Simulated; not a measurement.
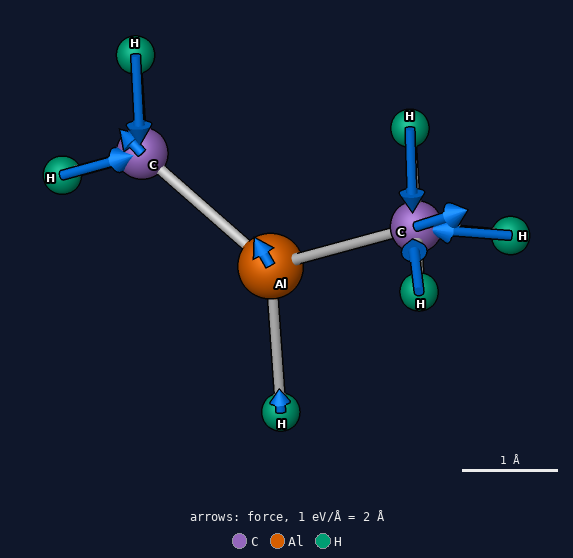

Starting geometry of C$_{2}$H$_{6}$Al (charge −1) with the computed forces as blue arrows. A ball-and-stick model, seen at a tilt.

Computed with RKS PBE0-D4/def2-TZVPD. Settings: force threshold 0.005 eV/Å; at most 200 steps.

What follows when this structure is relaxed?

It isn't relaxed: the largest force vector, on an H atom, is 0.52 eV/Å. The final displacements follow the starting forces only in part (cosine between the two patterns 0.63). An H atom moves most after the best rigid fit: 0.034 Å. Largest moves by element: H 0.034 Å, C 0.018 Å, Al 0.013 Å. Some distances before and after: Al–C 2.025 → 2.007 Å, Al–C 1.853 → 1.837 Å, C–H 1.110 → 1.093 Å, Al–H 1.646 → 1.635 Å. Over 3 geometry steps the energy falls by 2.54 kJ/mol. Largest force component: 0.47 eV/Å at the start, 0.0046 eV/Å at the end.

The PBE0-D4/def2-TZVPD run behind this (9 atoms in its input) took 14 s on 2 threads of Arm Neoverse V2. Command: `dft run in.yaml --threads 2 --pin off --events-out ev --progress --plain --max-ram 4352MiB`. The host was shared, so the time is rough. The program was a development build.
